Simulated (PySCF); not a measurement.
# C3H7FOSi: runs on many settings, part 2 of 2

PySCF 2.14.0. Atoms count from 0. The steps go on from the part before.

## (4) J couplings: wB97X-D/IGLO-II

What the job is given:

```
{"job": {"kind": "j", "xc": "wB97X-D", "basis": "IGLO-II", "scf": {"aux": "def2-qzvpp-jkfit"}}, "charge": 0, "multiplicity": 1}
C      1.979935     0.448755     0.095771
O      0.853020     0.077260     0.881618
C     -0.360328     0.359919     0.322242
F     -0.554267     1.734876     0.216928
C     -0.829179    -0.400666    -0.923537
Si    -1.846385    -0.776490     0.627733
H      1.963633    -0.052933    -0.876462
H      2.856025     0.136171     0.659086
H      2.003000     1.530788    -0.057563
H     -1.235975     0.223430    -1.707625
H     -0.126717    -1.127791    -1.308575
H     -1.564657    -2.014789     1.322964
H     -3.142493    -0.138045     0.729691
```

Method: wB97X-D/IGLO-II indirect spin-spin coupling, non-relativistic, gas phase.

What it wrote:

```text
final grid: 105968 points
cycle   1  E = -582.8879127165  dE =  8.258e-01  |g| = 7.714e-01  |ddm| = 2.744e+00
cycle   2  E = -582.8828387388  dE =  5.074e-03  |g| = 8.723e-01  |ddm| = 8.404e-01
cycle   3  E = -582.9931949192  dE = -1.104e-01  |g| = 5.529e-02  |ddm| = 4.283e-01
cycle   4  E = -582.9937381021  dE = -5.432e-04  |g| = 2.721e-02  |ddm| = 5.843e-02
cycle   5  E = -582.9939053561  dE = -1.673e-04  |g| = 6.852e-03  |ddm| = 2.635e-02
cycle   6  E = -582.9939186453  dE = -1.329e-05  |g| = 1.397e-03  |ddm| = 8.447e-03
cycle   7  E = -582.9939192162  dE = -5.709e-07  |g| = 8.391e-04  |ddm| = 2.627e-03
cycle   8  E = -582.9939193728  dE = -1.566e-07  |g| = 2.470e-04  |ddm| = 1.004e-03
cycle   9  E = -582.9939193945  dE = -2.175e-08  |g| = 4.630e-05  |ddm| = 4.967e-04
cycle  10  E = -582.9939193965  dE = -1.956e-09  |g| = 1.230e-05  |ddm| = 1.776e-04
cycle  11  E = -582.9939193966  dE = -1.307e-10  |g| = 5.589e-06  |ddm| = 4.455e-05
converged SCF energy = -582.9939193966

Indirect spin-spin couplings (Hz)
  i      j    bonds     total        FC       PSO       DSO        SD
  0 C    1 O    1     26.206    27.492    -1.161    -0.125         -
  0 C    2 C    2     -4.410    -4.228    -0.189     0.007         -
  0 C    3 F    3      4.803     4.710     0.115    -0.020    -0.001
  0 C    4 C    3      3.846     3.888    -0.046     0.003         -
  0 C    5 Si   3     -7.431    -7.726     0.178     0.061     0.056
  0 C    6 H    1    122.256   121.383     0.017     0.856         -
  0 C    7 H    1    130.812   130.060    -0.028     0.779         -
  0 C    8 H    1    129.164   128.378    -0.061     0.847         -
  0 C    9 H    4     -0.686    -0.678     0.142    -0.150         -
  0 C   11 H    4     -0.313    -0.278     0.183    -0.218         -
  0 C   12 H    4      1.392     1.473     0.274    -0.355         -
  1 O    2 C    1     43.058    39.797     3.455    -0.193         -
  1 O    3 F    2    -20.583    -6.993    -6.694     0.020    -6.916
  1 O    4 C    2      4.654     4.194     0.460    -0.000         -
  1 O    5 Si   2     15.865    15.925     0.008    -0.002    -0.066
  1 O    6 H    2     -2.270    -1.619    -0.743     0.091         -
  1 O    7 H    2    -12.628   -11.890    -0.764     0.026         -
  1 O    8 H    2     -2.483    -1.932    -0.636     0.085         -
  1 O    9 H    3      0.658     0.593    -0.159     0.223         -
  1 O   10 H    3     -5.031    -5.006     0.032    -0.056         -
  1 O   11 H    3      1.028     1.109    -0.037    -0.044         -
  1 O   12 H    3     -1.103    -1.180    -0.134     0.211         -
  2 C    3 F    1   -340.816  -363.803     8.602     1.180    13.206
  2 C    4 C    1      4.625     5.954    -1.666     0.337         -
  2 C    5 Si   1    -49.987   -52.354     1.539    -0.153     0.981
  2 C    6 H    3      1.293     1.362    -0.213     0.144         -
  2 C    7 H    3     10.464    10.529     0.432    -0.497         -
  2 C    8 H    3      2.324     2.402    -0.146     0.067         -
  2 C    9 H    2     -4.539    -4.577    -0.056     0.094         -
  2 C   10 H    2     -4.405    -4.446    -0.067     0.107         -
  2 C   11 H    2     -1.316    -1.303     0.108    -0.120         -
  2 C   12 H    2     -1.704    -1.646     0.080    -0.138         -
  3 F    4 C    2      6.401    10.061    -3.868     0.010     0.198
  3 F    5 Si   2    -27.462   -28.951    -1.058     0.084     2.463
  3 F    6 H    4      2.886     2.603     1.294    -0.600    -0.412
  3 F    8 H    4      1.805     1.619    -0.680     1.132    -0.266
  3 F    9 H    3     21.391    21.389     0.501     0.515    -1.013
  3 F   10 H    3      1.635     1.709     1.290    -1.575     0.211
  3 F   11 H    3     -0.448    -0.166     1.554    -1.716    -0.119
  3 F   12 H    3      0.574     0.073     1.260    -0.027    -0.732
  4 C    5 Si   1    -20.185   -20.444    -0.376    -0.089     0.725
  4 C    9 H    1    137.093   135.627     0.494     0.972         -
  4 C   10 H    1    132.158   130.572     0.604     0.981         -
  4 C   11 H    2     -0.410    -0.548     0.442    -0.305         -
  4 C   12 H    2     -0.129    -0.250     0.420    -0.299         -
  5 Si   6 H    4      0.447     0.391    -0.142     0.153     0.043
  5 Si   7 H    4     -0.205    -0.297    -0.159     0.228     0.023
  5 Si   8 H    4      0.722     0.643    -0.157     0.249    -0.013
  5 Si   9 H    2      3.913     4.151    -0.576     0.189     0.150
  5 Si  10 H    2      3.914     4.198    -0.578     0.184     0.111
  5 Si  11 H    1   -232.672  -233.066     0.983    -0.239    -0.350
  5 Si  12 H    1   -231.672  -232.053     0.968    -0.238    -0.349
  6 H    7 H    2    -10.663   -10.529     2.321    -2.455         -
  6 H    8 H    2     -8.910    -8.840     2.105    -2.175         -
  6 H    9 H    5      0.374     0.378    -0.193     0.190         -
  6 H   12 H    5     -0.157     0.066     0.989    -1.212         -
  7 H    8 H    2    -10.623   -10.492     2.333    -2.464         -
  8 H   10 H    5     -0.203    -0.119     0.562    -0.645         -
  8 H   12 H    5     -0.167     0.026     0.901    -1.094         -
  9 H   10 H    2    -13.197   -13.365     2.462    -2.294         -
  9 H   11 H    3      2.493     2.852     1.932    -2.291         -
  9 H   12 H    3      3.207     3.262     0.233    -0.288         -
 10 H   11 H    3      3.249     3.311     0.227    -0.288         -
 10 H   12 H    3      2.083     2.440     1.899    -2.256         -
 11 H   12 H    2     22.493    23.302     2.216    -3.025         -
```

It took 67 s on 1 thread of Intel Xeon at 2.70GHz, shared host; peak memory 0.81 GiB.

A choice of the couplings up to four bonds, sorted by the number of bonds, with means over like pairs; isotopes 13C, 19F, 1H, 17O, 29Si:

```tsv
pair	bonds	J (Hz)	Fermi contact (Hz)	dihedral (°)
C2–F3	1	-340.8	-363.8	–
Si5–H11	1	-232.7	-233.1	–
Si5–H12	1	-231.7	-232.1	–
C4–H9	1	137.1	135.6	–
C4–H10	1	132.2	130.6	–
C0–H6	1	127.4	126.6	–
C2–Si5	1	-50.0	-52.4	–
O1–C2	1	43.1	39.8	–
C0–O1	1	26.2	27.5	–
F3–Si5	2	-27.5	-29.0	–
H11–H12	2	22.5	23.3	–
O1–F3	2	-20.6	-7.0	–
O1–Si5	2	15.9	15.9	–
H9–H10	2	-13.2	-13.4	–
H6–H7	2	-10.1	-10.0	–
F3–C4	2	6.4	10.1	–
O1–H6	2	-5.8	-5.1	–
O1–C4	2	4.7	4.2	–
F3–H9	3	21.4	21.4	0
C0–Si5	3	-7.4	-7.7	147
O1–H10	3	-5.0	-5.0	-1
C0–F3	3	4.8	4.7	-66
C2–H6	3	4.7	4.8	–
C0–C4	3	3.8	3.9	68
H10–H11	3	3.2	3.3	5
H9–H12	3	3.2	3.3	-3
H9–H11	3	2.5	2.9	153
F3–H6	4	1.6	1.4	–
C0–H12	4	1.4	1.5	–
```

The spin-dipole term was solved for some atoms only; pairs without it lack that part.

The response was solved for the nuclei of C, F, H, Si alone, so couplings that need other nuclei can be missing.

Quadrupole couplings from the field gradients of the same density:

```tsv
atom	isotope	eQq/h (MHz)	η
O1	17O	-11.9	0.84
```

Joined with the shifts from before (PBE0/pcSseg-1, scaled to CDCl3 for protons on carbon, raw for the others), the couplings predict the line list below for 400 MHz.

1H NMR δ 3.58 (d, J = 1.6 Hz, 3H), 3.33 (m, 1H), 3.13 (m, 1H), 1.12 (m, 1H), 1.03 (m, 1H).

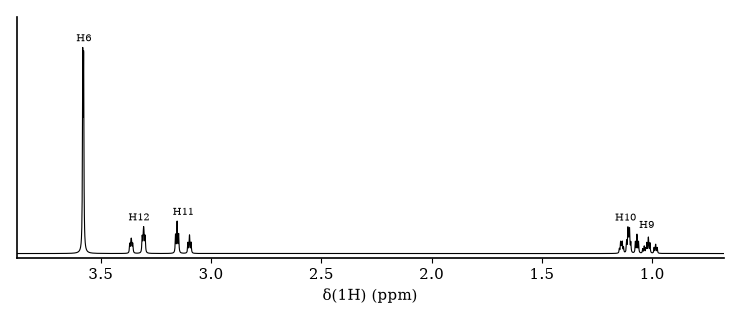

Simulated proton spectrum at 400 MHz, by exact diagonalisation of each spin system; lines 1.2 Hz wide, exchangeable protons uncoupled.

## (5) Shielding tensors: PBE0/6-31++G**

Same as in step 4 but for these lines:

```diff
@@ -1,2 +1,2 @@
-{"job": {"kind": "j", "xc": "wB97X-D", "basis": "IGLO-II", "scf": {"aux": "def2-qzvpp-jkfit"}}, "charge": 0, "multiplicity": 1}
+{"job": {"kind": "nmr", "xc": "PBE0", "basis": "6-31++G**", "pop": true, "gauge": [0, 0, 0], "scf": {"max_cycle": 87}}, "charge": 0, "multiplicity": 1}
 C      1.979935     0.448755     0.095771
```

Method: common gauge origin PBE0/6-31++G** NMR shielding, non-relativistic, gas phase.

What it wrote:

```text
final grid: 105968 points
cycle   1  E = -582.4992885980  dE =  7.105e-01  |g| = 6.307e-01  |ddm| = 3.927e+00
cycle   2  E = -582.4370398648  dE =  6.225e-02  |g| = 8.744e-01  |ddm| = 1.614e+00
cycle   3  E = -582.5789068625  dE = -1.419e-01  |g| = 6.481e-02  |ddm| = 9.622e-01
cycle   4  E = -582.5795113281  dE = -6.045e-04  |g| = 3.295e-02  |ddm| = 1.301e-01
cycle   5  E = -582.5797654849  dE = -2.542e-04  |g| = 7.405e-03  |ddm| = 5.248e-02
cycle   6  E = -582.5797776205  dE = -1.214e-05  |g| = 2.165e-03  |ddm| = 1.513e-02
cycle   7  E = -582.5797785135  dE = -8.930e-07  |g| = 5.159e-04  |ddm| = 3.231e-03
cycle   8  E = -582.5797785638  dE = -5.030e-08  |g| = 1.181e-04  |ddm| = 1.040e-03
cycle   9  E = -582.5797785668  dE = -2.992e-09  |g| = 5.578e-05  |ddm| = 2.520e-04
cycle  10  E = -582.5797785676  dE = -7.688e-10  |g| = 1.217e-05  |ddm| = 1.436e-04
converged SCF energy = -582.5797785676

GIAO shielding tensors (ppm)
atom      isotropic    diamagn.    paramagn.     s11        s22        s33       span
  0 C      169.995     339.207    -169.211    140.079    150.578    219.329     79.250
  1 O      306.399     543.430    -237.030    229.990    327.353    361.855    131.865
  2 C      198.278     526.694    -328.416    119.436    216.306    259.093    139.656
  3 F      339.666     535.047    -195.381    214.004    370.826    434.169    220.165
  4 C      260.859     414.963    -154.105    189.585    289.412    303.578    113.993
  5 Si     464.433     932.082    -467.649    370.666    421.380    601.253    230.587
  6 H       52.650      92.532     -39.882     27.678     56.450     73.822     46.143
  7 H       12.293     -38.133      50.426     -8.980     -2.509     48.369     57.350
  8 H       34.154      34.016       0.138      6.832     28.943     66.688     59.856
  9 H       46.694      49.593      -2.898     15.452     35.636     88.995     73.543
 10 H       64.224     102.184     -37.959     35.377     65.472     91.823     56.446
 11 H        6.725       7.856      -1.130    -58.151    -10.908     89.235    147.386
 12 H      -29.629     -49.867      20.237    -91.421    -63.851     66.384    157.805
```

It took 21 s on 1 thread of Intel Xeon at 2.70GHz, shared host; peak memory 0.72 GiB.

It converged, yet the result is unsound: a common gauge origin replaces GIAOs, so the shieldings depend on where the origin lies. Its shieldings differ from those of step 2 (PBE0/pcSseg-1) by up to 128 ppm (C2).

## (6) NMR shieldings: wB97X/6-31G*

Same as in step 5 but for these lines:

```diff
@@ -1,2 +1,2 @@
-{"job": {"kind": "nmr", "xc": "PBE0", "basis": "6-31++G**", "pop": true, "gauge": [0, 0, 0], "scf": {"max_cycle": 87}}, "charge": 0, "multiplicity": 1}
+{"job": {"kind": "nmr", "xc": "wB97X", "basis": "6-31G*", "pop": false, "scf": {"aux": "def2-universal-jkfit"}}, "charge": 0, "multiplicity": 1}
 C      1.979935     0.448755     0.095771
```

Level: GIAO wB97X/6-31G* NMR shielding, non-relativistic, gas phase.

What it wrote:

```text
final grid: 105968 points
cycle   1  E = -582.8062645937  dE =  8.918e-01  |g| = 7.389e-01  |ddm| = 3.217e+00
cycle   2  E = -582.8232839136  dE = -1.702e-02  |g| = 7.556e-01  |ddm| = 9.610e-01
cycle   3  E = -582.9163120062  dE = -9.303e-02  |g| = 4.679e-02  |ddm| = 4.636e-01
cycle   4  E = -582.9169044885  dE = -5.925e-04  |g| = 2.330e-02  |ddm| = 6.660e-02
cycle   5  E = -582.9170527335  dE = -1.482e-04  |g| = 5.845e-03  |ddm| = 2.880e-02
cycle   6  E = -582.9170636132  dE = -1.088e-05  |g| = 1.759e-03  |ddm| = 8.936e-03
cycle   7  E = -582.9170644956  dE = -8.824e-07  |g| = 8.491e-04  |ddm| = 2.972e-03
cycle   8  E = -582.9170647567  dE = -2.611e-07  |g| = 1.509e-04  |ddm| = 1.620e-03
cycle   9  E = -582.9170647780  dE = -2.128e-08  |g| = 4.186e-05  |ddm| = 6.141e-04
cycle  10  E = -582.9170647795  dE = -1.554e-09  |g| = 1.778e-05  |ddm| = 1.632e-04
cycle  11  E = -582.9170647797  dE = -1.944e-10  |g| = 4.304e-06  |ddm| = 5.823e-05
converged SCF energy = -582.9170647797

GIAO shielding tensors (ppm)
atom      isotropic    diamagn.    paramagn.     s11        s22        s33       span
  0 C      148.557     245.689     -97.131    122.232    129.517    193.923     71.690
  1 O      282.687     391.167    -108.481    218.055    299.595    330.411    112.356
  2 C       92.661     239.352    -146.691     61.560     75.361    141.063     79.503
  3 F      357.738     472.863    -115.126    248.208    378.013    446.992    198.784
  4 C      192.083     257.268     -65.185    160.924    198.567    216.758     55.834
  5 Si     513.569     883.508    -369.939    431.538    447.562    661.606    230.069
  6 H       29.056      30.340      -1.284     24.653     28.246     34.267      9.614
  7 H       28.988      29.207      -0.220     24.892     27.016     35.055     10.162
  8 H       28.598      29.224      -0.625     24.181     27.004     34.611     10.430
  9 H       31.686      31.065       0.621     27.496     28.137     39.424     11.928
 10 H       31.609      32.178      -0.569     26.871     29.302     38.653     11.782
 11 H       29.256      30.834      -1.579     24.419     27.264     36.084     11.665
 12 H       29.094      30.335      -1.240     24.422     27.004     35.856     11.434
```

Run time: 23 s. Hardware: 1 thread of Intel Xeon at 2.70GHz, shared host; peak memory 0.59 GiB.

Key values: δ C2 106.0, C0 50.1, C4 6.6, O1 46.0, H6 3.66, H12 3.44 ppm (means over like atoms).

## (7) Comparing the runs: NMR shifts

Shifts (ppm) of some atoms, chosen among heavy atoms and hydrogens apart, with basis size and wall time:

```tsv
run	C2	C0	H11	H10	O1	F3	Si5	functions	time
PBE0/pcSseg-1	116.8	53.2	3.13	1.08	77.0	-163.0	-125.2	144	29 s
wB97X/6-31G*	106.0	50.1	3.28	0.93	46.0	-144.1	-91.9	102	23 s
```

## (8) Results

What follows sums up all 2 parts.

| quantity | value |
| --- | --- |
| 13C shifts against TMS (PBE0/pcSseg-1) | 116.8, 53.2, 6.1 ppm |
| 1H shifts against TMS (PBE0/pcSseg-1, means over atoms taken as alike) | 3.68, 3.33, 3.13, 1.08, 0.98 ppm |
| 17O shifts against H2O (PBE0/pcSseg-1) | 77.0 ppm |
| 19F shifts against CFCl3 (PBE0/pcSseg-1) | -163.0 ppm |
| 29Si shifts against TMS (PBE0/pcSseg-1) | -125.2 ppm |
| lowest singlet (PBE0/def2-SVPD) | 5.87 eV (211 nm), f = 0.111 |
| lowest triplet | 4.65 eV |
| largest coupling of the table (wB97X-D/IGLO-II) | 1J(C,F) C2–F3, -340.8 Hz |
| range of the shift of Si5 | -125.2 to -91.9 ppm |
| property runs in this session | 5, of which 0 failed and 1 gave unsound results |

What this shows: Single values in the summary come from the first run of each kind that ended normally (PBE0/pcSseg-1; PBE0/def2-SVPD; wB97X-D/IGLO-II), which need not be the best level. The most deshielded hydrogen is H6, H7, H8 (mean) (hydrogen on a methyl carbon bonded to O), at 3.68 ppm: its carbon carries O, an electronegative neighbour. At PBE0/pcSseg-1: The widest tensor belongs to Si5: span 250 ppm, with a paramagnetic part of -407 ppm. The first singlet state (HOMO→LUMO 0.90) lies at 5.87 eV and is bright. The lowest triplet lies 1.22 eV below the lowest singlet (triplets in Tamm-Dancoff, singlets in full TDDFT). In the run at wB97X-D/IGLO-II, the largest coupling of the table is C2–F3, -340.8 Hz, of which the Fermi-contact term gives -363.8 Hz. Couplings across rotatable bonds belong to this one conformer; where others are populated, the observed values are averages. Across the 2 runs the shift of Si5 moves most, between -125.2 (PBE0/pcSseg-1) and -91.9 ppm (wB97X/6-31G*).
